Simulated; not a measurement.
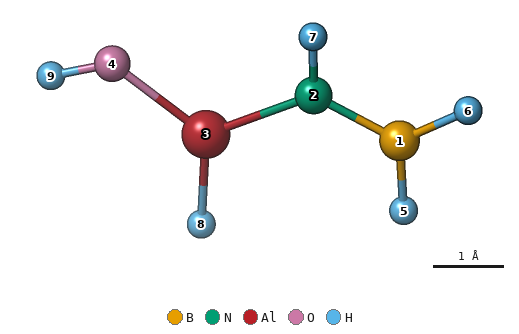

*The structure as given in the input (ball-and-stick view, seen at a tilt; atoms are numbered from 1 in the order of the input). Sticks mark near contacts.*

Nudged elastic band of AlBNH5O

The run: nudged elastic band of AlBNH5O. Method and program: RKS B3LYP-D4/cc-pVDZ.

It belongs to a series of runs on one base structure; here: band between the two ends. Figures and captions count atoms from 1; the log counts them from 0 in places.

### Output
```
Engine: dft, x86_64-unknown-linux-gnu
Functional definition: B3LYP
  parameter a0 = 0.2
  parameter ax = 0.72
  parameter ac = 0.81
  exchange = (1 - a0 - ax)*slater_x + ax*b88_x + a0*exact_x
  correlation = (1 - ac)*vwn_rpa_c + ac*lyp_c
906 factors; integrals over basis functions are off by at most 2.7e-4 eV
mean field evaluation 1: about -10884.3272 eV, gradient 7.6e1 eV
mean field evaluation 2: about -10852.8028 eV, gradient 1.4e2 eV
mean field evaluation 4: about -10895.1718 eV, gradient 1.0e1 eV
mean field evaluation 8: about -10895.4063 eV, gradient 5.1e-1 eV
mean field evaluation 16: about -10895.4070 eV, gradient 1.3e-5 eV
mean field -10895.40704516 eV, -400.3988237376 hartree, gradient 1.3e-5 eV, S^2 0.000000; 0 other end points of the search recorded, 0 dependent functions left out
the calculation of the forces begins
reference -10895.40731688 eV, -400.3988337231 hartree; 19, 19 occupied and 66, 66 virtual orbitals, 906 factors
906 factors; integrals over basis functions are off by at most 3.9e-4 eV
mean field evaluation 32: about -10895.3984 eV, gradient 5.9e-5 eV
mean field -10895.39839300 eV, -400.3985057763 hartree, gradient 5.9e-5 eV, S^2 0.000000; 0 other end points of the search recorded, 0 dependent functions left out
[... from here on the field's lines of each further geometry are left out, up to the last ...]
NEB iter   1: max|band force component| = 7.503e1 eV/Å  barrier→ = 28.0210 eV  barrier← = 28.0206 eV  Δτ_max = 0.1954 Å  (177 SCF iters)
NEB iter   2: max|band force component| = 3.367e1 eV/Å  barrier→ = 17.0015 eV  barrier← = 17.0012 eV  Δτ_max = 0.1960 Å  (152 SCF iters)
NEB iter   3: max|band force component| = 1.579e1 eV/Å  barrier→ = 8.2257 eV  barrier← = 8.2254 eV  Δτ_max = 0.1968 Å  (150 SCF iters)
NEB iter   4: max|band force component| = 7.202e0 eV/Å  barrier→ = 3.7249 eV  barrier← = 3.7246 eV  Δτ_max = 0.1959 Å  (142 SCF iters)
NEB iter   5: max|band force component| = 3.581e0 eV/Å  barrier→ = 1.4592 eV  barrier← = 1.4588 eV  Δτ_max = 0.1904 Å  (145 SCF iters)
NEB iter   6: max|band force component| = 1.093e0 eV/Å  barrier→ = 0.4068 eV  barrier← = 0.4065 eV  Δτ_max = 0.1405 Å  (142 SCF iters)
NEB iter   7: max|band force component| = 7.438e-1 eV/Å  barrier→ = 0.3653 eV  barrier← = 0.3650 eV  Δτ_max = 0.1641 Å  (140 SCF iters)
NEB iter   8: max|band force component| = 5.050e-1 eV/Å  barrier→ = 0.3570 eV  barrier← = 0.3567 eV  Δτ_max = 0.1381 Å  (142 SCF iters)
NEB iter   9: max|band force component| = 3.633e-1 eV/Å  barrier→ = 0.3518 eV  barrier← = 0.3514 eV  CI = image 3  Δτ_max = 0.2000 Å  (144 SCF iters)
NEB iter  10: max|band force component| = 6.517e-1 eV/Å  barrier→ = 0.3462 eV  barrier← = 0.3459 eV  CI = image 3  Δτ_max = 0.1003 Å  (142 SCF iters)
NEB iter  11: max|band force component| = 5.627e-1 eV/Å  barrier→ = 0.3379 eV  barrier← = 0.3375 eV  CI = image 3  Δτ_max = 0.1001 Å  (144 SCF iters)
NEB iter  12: max|band force component| = 2.223e-1 eV/Å  barrier→ = 0.3296 eV  barrier← = 0.3293 eV  CI = image 3  Δτ_max = 0.1119 Å  (145 SCF iters)
NEB iter  13: max|band force component| = 1.324e-1 eV/Å  barrier→ = 0.3200 eV  barrier← = 0.3196 eV  CI = image 3  Δτ_max = 0.0743 Å  (147 SCF iters)
NEB iter  14: max|band force component| = 1.048e-1 eV/Å  barrier→ = 0.3150 eV  barrier← = 0.3146 eV  CI = image 3  Δτ_max = 0.0601 Å  (147 SCF iters)
NEB iter  15: max|band force component| = 9.587e-2 eV/Å  barrier→ = 0.3115 eV  barrier← = 0.3112 eV  CI = image 3  Δτ_max = 0.0630 Å  (148 SCF iters)
NEB iter  16: max|band force component| = 8.413e-2 eV/Å  barrier→ = 0.3067 eV  barrier← = 0.3063 eV  CI = image 3  Δτ_max = 0.0844 Å  (144 SCF iters)
NEB iter  17: max|band force component| = 1.471e-1 eV/Å  barrier→ = 0.2971 eV  barrier← = 0.2967 eV  CI = image 3  Δτ_max = 0.0422 Å  (144 SCF iters)
NEB iter  18: max|band force component| = 1.464e-1 eV/Å  barrier→ = 0.2911 eV  barrier← = 0.2907 eV  CI = image 3  Δτ_max = 0.0849 Å  (140 SCF iters)
NEB iter  19: max|band force component| = 3.757e-1 eV/Å  barrier→ = 0.2771 eV  barrier← = 0.2767 eV  CI = image 3  Δτ_max = 0.0424 Å  (144 SCF iters)
NEB iter  20: max|band force component| = 1.424e-1 eV/Å  barrier→ = 0.2698 eV  barrier← = 0.2694 eV  CI = image 3  Δτ_max = 0.0844 Å  (134 SCF iters)
NEB iter  21: max|band force component| = 1.444e-1 eV/Å  barrier→ = 0.2538 eV  barrier← = 0.2535 eV  CI = image 3  Δτ_max = 0.0844 Å  (146 SCF iters)
NEB iter  22: max|band force component| = 1.477e-1 eV/Å  barrier→ = 0.2369 eV  barrier← = 0.2366 eV  CI = image 3  Δτ_max = 0.0844 Å  (145 SCF iters)
NEB iter  23: max|band force component| = 1.534e-1 eV/Å  barrier→ = 0.2200 eV  barrier← = 0.2196 eV  CI = image 3  Δτ_max = 0.0849 Å  (142 SCF iters)
NEB iter  24: max|band force component| = 1.603e-1 eV/Å  barrier→ = 0.2041 eV  barrier← = 0.2038 eV  CI = image 3  Δτ_max = 0.0849 Å  (144 SCF iters)
NEB iter  25: max|band force component| = 1.627e-1 eV/Å  barrier→ = 0.1896 eV  barrier← = 0.1893 eV  CI = image 3  Δτ_max = 0.0853 Å  (143 SCF iters)
NEB iter  26: max|band force component| = 2.479e0 eV/Å  barrier→ = 0.1944 eV  barrier← = 0.1940 eV  CI = image 5  Δτ_max = 0.0424 Å  (143 SCF iters)
NEB iter  27: max|band force component| = 6.865e-1 eV/Å  barrier→ = 0.1790 eV  barrier← = 0.1786 eV  CI = image 3  Δτ_max = 0.0848 Å  (144 SCF iters)
NEB iter  28: max|band force component| = 2.388e-1 eV/Å  barrier→ = 0.1682 eV  barrier← = 0.1678 eV  CI = image 3  Δτ_max = 0.1589 Å  (144 SCF iters)
NEB iter  29: max|band force component| = 2.066e-1 eV/Å  barrier→ = 0.1565 eV  barrier← = 0.1561 eV  CI = image 3  Δτ_max = 0.0740 Å  (140 SCF iters)
NEB iter  30: max|band force component| = 1.821e-1 eV/Å  barrier→ = 0.1524 eV  barrier← = 0.1520 eV  CI = image 3  Δτ_max = 0.0525 Å  (146 SCF iters)
NEB iter  31: max|band force component| = 1.220e-1 eV/Å  barrier→ = 0.1502 eV  barrier← = 0.1498 eV  CI = image 3  Δτ_max = 0.0529 Å  (136 SCF iters)
NEB iter  32: max|band force component| = 7.837e-2 eV/Å  barrier→ = 0.1491 eV  barrier← = 0.1487 eV  CI = image 3  Δτ_max = 0.0135 Å  (141 SCF iters)
NEB iter  33: max|band force component| = 6.268e-2 eV/Å  barrier→ = 0.1479 eV  barrier← = 0.1476 eV  CI = image 3  Δτ_max = 0.1249 Å  (119 SCF iters)
NEB iter  34: max|band force component| = 3.130e-1 eV/Å  barrier→ = 0.1463 eV  barrier← = 0.1459 eV  CI = image 3  Δτ_max = 0.0628 Å  (135 SCF iters)
NEB iter  35: max|band force component| = 1.572e-1 eV/Å  barrier→ = 0.1437 eV  barrier← = 0.1433 eV  CI = image 3  Δτ_max = 0.0627 Å  (141 SCF iters)
NEB iter  36: max|band force component| = 1.862e-1 eV/Å  barrier→ = 0.1417 eV  barrier← = 0.1414 eV  CI = image 3  Δτ_max = 0.0260 Å  (146 SCF iters)
the calculation of the forces begins
reference -10895.27092922 eV, -400.3938215688 hartree; 19, 19 occupied and 66, 66 virtual orbitals, 906 factors
906 factors; integrals over basis functions are off by at most 2.9e-4 eV
mean field evaluation 1440: about -10895.2658 eV, gradient 4.8e-1 eV
mean field -10895.26645948 eV, -400.3936573091 hartree, gradient 6.2e-6 eV, S^2 0.000000; 1 other end points of the search recorded, 0 dependent functions left out
the calculation of the forces begins
reference -10895.26673030 eV, -400.3936672614 hartree; 19, 19 occupied and 66, 66 virtual orbitals, 906 factors
NEB iter  37: max|band force component| = 2.065e-2 eV/Å  barrier→ = 0.1410 eV  barrier← = 0.1407 eV  CI = image 3  Δτ_max = 0.0000 Å  (265 SCF iters)
```

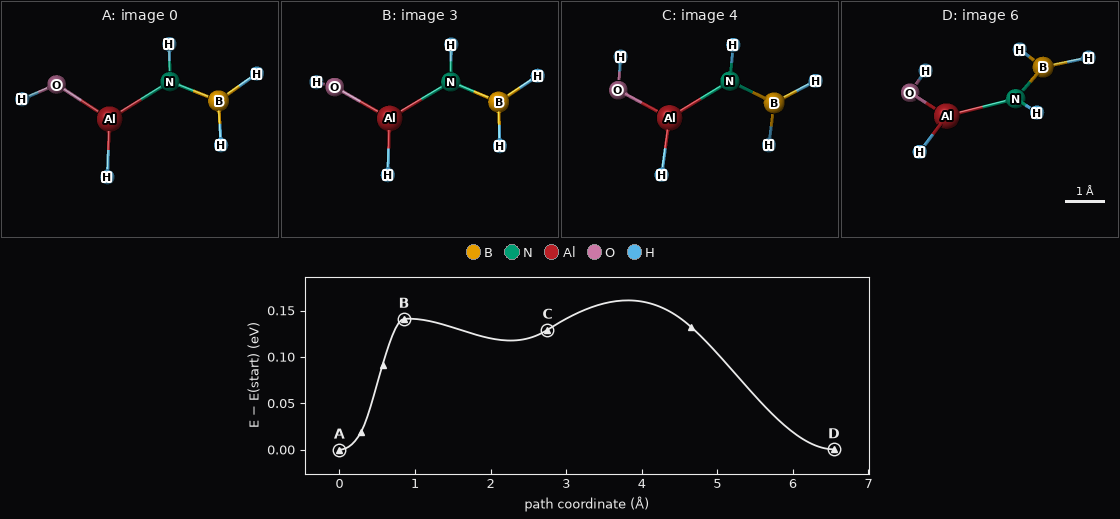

*Images of the last band (counted from 0; ball-and-stick, seen on its broad side) above the energy along the path; the line is a cubic interpolation that uses the forces.*

The highest image is number 3, 0.141 eV above the start and 0.141 eV above the end (the climbing image); start and end have the same energy. The path is 6.54 Å long. The band converged in 37 iterations.

```
Total energy: -10895.49218600 eV, -400.4019526056 hartree
Atom 0 at    -0.268835     1.553680    -0.918902 Å, force     0.009481     0.008565    -0.004258 eV/Å
Atom 1 at    -0.309348     0.651577     0.160378 Å, force     0.001629     0.005260     0.003266 eV/Å
Atom 2 at     0.469029    -1.002405     0.144322 Å, force     0.002277    -0.007787    -0.011706 eV/Å
Atom 3 at     0.352065    -1.952153     1.565611 Å, force     0.015135     0.008431     0.023875 eV/Å
Atom 4 at     0.323351     1.230829    -1.923936 Å, force    -0.008787    -0.002808    -0.001210 eV/Å
Atom 5 at    -0.811580     2.631857    -0.845973 Å, force    -0.003249     0.001159     0.000027 eV/Å
Atom 6 at    -0.811714     0.964041     0.990382 Å, force    -0.002569    -0.003218     0.000503 eV/Å
Atom 7 at     1.298734    -1.469556    -1.106038 Å, force     0.000603     0.000412    -0.000542 eV/Å
Atom 8 at    -0.241703    -2.607859     1.934166 Å, force    -0.014521    -0.010014    -0.009955 eV/Å
Dipole moment:    -0.268649    -0.309542     0.305027 e Å
this run last wrote the band of iteration 37 to [file]
```

### The last band as extended XYZ (Å, eV, eV/Å)
```
9
Properties=species:S:1:pos:R:3:forces:R:3 image=0 energy=-10895.63292
B    -0.2891    1.5746   -0.9216    0.0037  -0.0080  -0.0004
N    -0.3792    0.6729    0.1542   -0.0023   0.0121  -0.0071
Al    0.3705   -0.9896    0.1757    0.0043  -0.0094  -0.0002
O     0.0793   -1.8547    1.6432    0.0009   0.0053  -0.0069
H     0.3256    1.2403   -1.9101   -0.0031   0.0010   0.0058
H    -0.8141    2.6623   -0.8629    0.0015  -0.0004  -0.0026
H    -0.9045    0.9899    0.9682   -0.0015  -0.0014   0.0044
H     1.1968   -1.5503   -1.0428   -0.0055   0.0045   0.0075
H     0.4147   -2.7454    1.7961    0.0020  -0.0036  -0.0005
9
Properties=species:S:1:pos:R:3:forces:R:3 image=1 energy=-10895.61394
B    -0.3129    1.5656   -0.9263    0.0144   0.0119   0.0003
N    -0.3041    0.6785    0.1640   -0.0002   0.0117   0.0048
Al    0.4434   -0.9847    0.1677   -0.0373  -0.0060   0.0066
O     0.1304   -1.8171    1.6455   -0.0985   0.0101   0.0052
H     0.2594    1.2433   -1.9434    0.0037   0.0008  -0.0015
H    -0.8831    2.6292   -0.8513    0.0025   0.0065  -0.0106
H    -0.8062    0.9793    0.9988    0.0038   0.0182  -0.0030
H     1.2576   -1.5332   -1.0647   -0.0108  -0.0268   0.0312
H     0.2156   -2.7610    1.8097    0.1224  -0.0265  -0.0330
9
Properties=species:S:1:pos:R:3:forces:R:3 image=2 energy=-10895.54148
B    -0.3089    1.5554   -0.9230    0.0177   0.0081  -0.0020
N    -0.3004    0.6618    0.1624    0.0231   0.0280  -0.0136
Al    0.4734   -0.9914    0.1487   -0.0316  -0.0101   0.0181
O     0.2808   -1.8305    1.6356   -0.1439   0.1097   0.0645
H     0.2597    1.2341   -1.9424   -0.0003   0.0085  -0.0053
H    -0.8720    2.6224   -0.8418   -0.0048   0.0021  -0.0095
H    -0.7950    0.9612    1.0020    0.0109   0.0060   0.0025
H     1.2681   -1.4979   -1.1127   -0.0215  -0.0413   0.0247
H    -0.0057   -2.7151    1.8712    0.1504  -0.1110  -0.0793
9
Properties=species:S:1:pos:R:3:forces:R:3 image=3 energy=-10895.49192
B    -0.2688    1.5537   -0.9189    0.0095   0.0086  -0.0043
N    -0.3093    0.6516    0.1604    0.0016   0.0053   0.0033
Al    0.4690   -1.0024    0.1443    0.0023  -0.0078  -0.0117
O     0.3521   -1.9522    1.5656    0.0151   0.0084   0.0239
H     0.3234    1.2308   -1.9239   -0.0088  -0.0028  -0.0012
H    -0.8116    2.6319   -0.8460   -0.0032   0.0012   0.0000
H    -0.8117    0.9640    0.9904   -0.0026  -0.0032   0.0005
H     1.2987   -1.4696   -1.1060    0.0006   0.0004  -0.0005
H    -0.2417   -2.6079    1.9342   -0.0145  -0.0100  -0.0100
9
Properties=species:S:1:pos:R:3:forces:R:3 image=4 energy=-10895.50373
B    -0.6002    1.2944   -0.8154    0.0115  -0.0019  -0.0061
N     0.2574    0.8120    0.1824   -0.0203   0.0105  -0.0031
Al    0.6414   -0.9800    0.0459   -0.0047  -0.0063   0.0035
O     0.1617   -2.0831    1.2856    0.0173  -0.0002   0.0092
H    -0.8855    0.5283   -1.7188    0.0160   0.0145  -0.0176
H    -1.0657    2.4085   -0.7946    0.0070   0.0050  -0.0015
H     0.4722    1.4274    0.9634   -0.0194  -0.0069   0.0105
H     1.4098   -1.5834   -1.1811   -0.0241  -0.0066  -0.0039
H    -0.3909   -1.8240    2.0326    0.0167  -0.0082   0.0091
9
Properties=species:S:1:pos:R:3:forces:R:3 image=5 energy=-10895.50033
B    -0.8330    1.2887   -0.3530   -0.0030  -0.0048   0.0184
N     0.4539    0.7290   -0.3279   -0.0048   0.0018  -0.0146
Al    0.6691   -1.0879   -0.1362    0.0158   0.0049  -0.0088
O     0.1634   -1.8916    1.3015   -0.0180  -0.0120  -0.0044
H    -1.7786    0.5554   -0.1423   -0.0032   0.0081   0.0406
H    -1.0113    2.4601   -0.5915    0.0006  -0.0031   0.0004
H     1.2228    1.3552   -0.5608    0.0068  -0.0038  -0.0332
H     1.3265   -1.9885   -1.2444    0.0353   0.0010   0.0071
H    -0.2127   -1.4204    2.0546   -0.0294   0.0080  -0.0055
9
Properties=species:S:1:pos:R:3:forces:R:3 image=6 energy=-10895.63257
B    -0.6471    1.3851   -0.0137    0.0010  -0.0020  -0.0002
N     0.1540    0.5064   -0.7650   -0.0004   0.0016  -0.0011
Al    0.6691   -1.1703   -0.2310    0.0008  -0.0008  -0.0010
O     0.1683   -1.7682    1.3053   -0.0003   0.0003   0.0012
H    -1.0386    1.0285    1.0772   -0.0003   0.0007   0.0000
H    -0.9451    2.4764   -0.4385    0.0000   0.0006   0.0010
H     0.4567    0.8537   -1.6746   -0.0003  -0.0010  -0.0001
H     1.5633   -2.0812   -1.1498   -0.0003   0.0010   0.0008
H    -0.3806   -1.2304    1.8901   -0.0001  -0.0004  -0.0006
```

This output came from the following input.

### Input file
```yaml
crystal:
  periodic: [false, false, false]
  atoms:
    - { symbol: B, position_ang: [-0.289103, 1.574619, -0.921597] }
    - { symbol: "N", position_ang: [-0.379213, 0.672883, 0.154226] }
    - { symbol: Al, position_ang: [0.370517, -0.989571, 0.175734] }
    - { symbol: O, position_ang: [0.079285, -1.854704, 1.643246] }
    - { symbol: H, position_ang: [0.325564, 1.240266, -1.910131] }
    - { symbol: H, position_ang: [-0.814074, 2.662286, -0.862853] }
    - { symbol: H, position_ang: [-0.904494, 0.989946, 0.968152] }
    - { symbol: H, position_ang: [1.196824, -1.550317, -1.042822] }
    - { symbol: H, position_ang: [0.414694, -2.745397, 1.796056] }
basis:
  gaussian: { orbitals: cc-pVDZ }
hamiltonian:
  xc: b3lyp
  dispersion: d4
neb:
  order_check: false
  images: 5
  f_tol: 0.05
  max_iterations: 60
  final_atoms:
    - { symbol: B, position_ang: [-0.64707436, 1.38508936, -0.01365434] }
    - { symbol: "N", position_ang: [0.15400273, 0.5063636, -0.76497936] }
    - { symbol: Al, position_ang: [0.66908673, -1.17033574, -0.23101316] }
    - { symbol: O, position_ang: [0.16829789, -1.76820665, 1.30527518] }
    - { symbol: H, position_ang: [-1.03858488, 1.02850615, 1.07722951] }
    - { symbol: H, position_ang: [-0.94513994, 2.47644122, -0.43849319] }
    - { symbol: H, position_ang: [0.45667326, 0.85369692, -1.67461733] }
    - { symbol: H, position_ang: [1.56330038, -2.08115537, -1.14982861] }
    - { symbol: H, position_ang: [-0.38056182, -1.23038849, 1.8900923] }
  initial_path:
    images:
      - { positions_ang: [[-0.289103, 1.574619, -0.921597], [-0.379213, 0.672883, 0.154226], [0.370517, -0.989571, 0.175734], [0.079285, -1.854704, 1.643246], [0.325564, 1.240266, -1.910131], [-0.814074, 2.662286, -0.862853], [-0.904494, 0.989946, 0.968152], [1.196824, -1.550317, -1.042822], [0.414694, -2.745397, 1.796056]] }
      - { positions_ang: [[-0.41263614, 1.507925, -0.91648377], [-0.22542291, 0.72692405, 0.15405592], [0.50199135, -0.94014846, 0.22884109], [0.01482189, -1.92645071, 1.41953347], [-0.08482663, 1.05535882, -1.88153781], [-0.88357721, 2.60563155, -0.86399815], [-0.51392533, 1.15227879, 0.95271596], [1.52421738, -1.41448823, -0.73008672], [0.07935759, -2.76701981, 1.63697102]] }
      - { positions_ang: [[-0.53616927, 1.441231, -0.91137055], [-0.07163281, 0.78096509, 0.15388584], [0.63346569, -0.89072591, 0.28194819], [-0.04964122, -1.99819742, 1.19582094], [-0.49521725, 0.87045165, -1.85294462], [-0.95308043, 2.5489771, -0.86514329], [-0.12335665, 1.31461158, 0.93727991], [1.85161077, -1.27865946, -0.41735145], [-0.25597882, -2.78864263, 1.47788603]] }
      - { positions_ang: [[-0.65970241, 1.374537, -0.90625732], [0.08215728, 0.83500614, 0.15371576], [0.76494004, -0.84130337, 0.33505528], [-0.11410432, -2.06994413, 0.97210841], [-0.90560788, 0.68554447, -1.82435143], [-1.02258364, 2.49232265, -0.86628844], [0.26721202, 1.47694437, 0.92184387], [2.17900415, -1.14283069, -0.10461617], [-0.59131523, -2.81026544, 1.31880105]] }
      - { positions_ang: [[-0.65549306, 1.37805445, -0.608723], [0.10610576, 0.72545862, -0.15251595], [0.73298893, -0.95098082, 0.1463658], [-0.01997025, -1.96936497, 1.083164], [-0.94993355, 0.79986503, -0.85715779], [-0.99676907, 2.48702884, -0.72369002], [0.33036577, 1.26919522, 0.0563568], [1.97376956, -1.45560558, -0.45302032], [-0.52106409, -2.28363979, 1.50923147]] }
      - { positions_ang: [[-0.65128371, 1.38157191, -0.31118867], [0.13005424, 0.61591111, -0.45874766], [0.70103783, -1.06065828, -0.04232368], [0.07416382, -1.86878581, 1.19421959], [-0.99425921, 0.91418559, 0.11003586], [-0.9709545, 2.48173503, -0.5810916], [0.39351952, 1.06144607, -0.80913026], [1.76853497, -1.76838048, -0.80142446], [-0.45081296, -1.75701414, 1.69966189]] }
      - { positions_ang: [[-0.64707436, 1.38508936, -0.01365434], [0.15400273, 0.5063636, -0.76497936], [0.66908673, -1.17033574, -0.23101316], [0.16829789, -1.76820665, 1.30527518], [-1.03858488, 1.02850615, 1.07722951], [-0.94513994, 2.47644122, -0.43849319], [0.45667326, 0.85369692, -1.67461733], [1.56330038, -2.08115537, -1.14982861], [-0.38056182, -1.23038849, 1.8900923]] }
```

Launched with:
```bash
dft run input.yaml --threads 1 --pin off --max-ram 2048MiB --backend cpu --events-out ev --progress --plain --runs-dir out
```

### Results in brief

```tsv
quantity	value
outcome	converged
highest image above the start	0.141 eV
highest image above the end	0.141 eV
hardware	1 thread of Intel Xeon (Sapphire Rapids), 64 GiB of memory available, shared host
wall time	7.5 min
peak memory	0.26 GiB
```

Whether the highest image is a saddle point, and of what order, was not checked.
